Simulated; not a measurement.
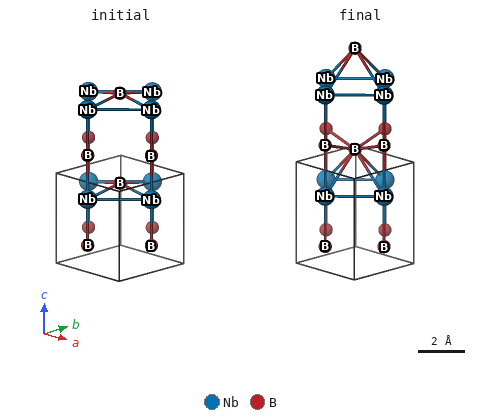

The structure of crystalline Nb2B3 (a generated structure, set up in P4mm) (coarse preliminary run) before (left) and after (right) a relaxation, at one scale.

The picture is a ball-and-stick view of the cell of the calculation, repeated 1 × 1 × 2 with one cell outlined, seen from a free direction.

The calculation used an electronic-structure code, DFT PBE, scalar-relativistic, plane waves, PAW. Set-up: plane-wave cutoff 420 eV; k-point mesh 4 × 4 × 4; occupations gaussian; smearing width 0.1 eV; no spin polarisation; cell and atoms relaxed; force threshold 0.04 eV/Å; at most 70 steps.

Question: What changed between the two?

Answer: Over 8 accepted moves (9 points after the start) the energy falls by 910 meV per atom. The largest force component goes from 2.9 to 0.0074 eV/Å. The pressure goes from 38.80 to −0.21 GPa. The SCF was repeated once at an unchanged geometry on a basis and grid sized afresh for the cell, which shifted the energy by 0.9 meV per atom at most. A B atom moves most relative to the cell: 1.09 Å along +c. By element the largest moves are B 1.09 Å, Nb 0.31 Å. The volume changes by −4.1 %, with a = b 3.984 → 3.677 Å (−7.7 %), c 4.141 → 4.661 Å (+12.6 %). Some distances before and after: B–B 2.611 → 1.925 Å, B–Nb 2.021 → 2.559 Å, B–Nb 2.028 → 2.349 Å, Nb–Nb 2.817 → 2.600 Å. Among the angles between lasting bonds that change: Nb–B–Nb 160.6° → 91.9°, Nb–B–Nb 88.4° → 61.1°. The space group stays P4mm (No. 99).

Limits of the set-up: the k-point mesh is coarse for a cell with partly filled bands.

Run time: the PBE cell relaxation behind this (5 atoms in its input) took 26 s of wall time on one thread of Arm Neoverse V2, with a peak memory of 0.33 GiB. Launch command: `dft run input.yaml --threads 1 --pin off --max-ram 2560MiB --backend cpu --events-out ev --progress --plain --runs-dir out`. The host was shared with other jobs. The program was a development build.
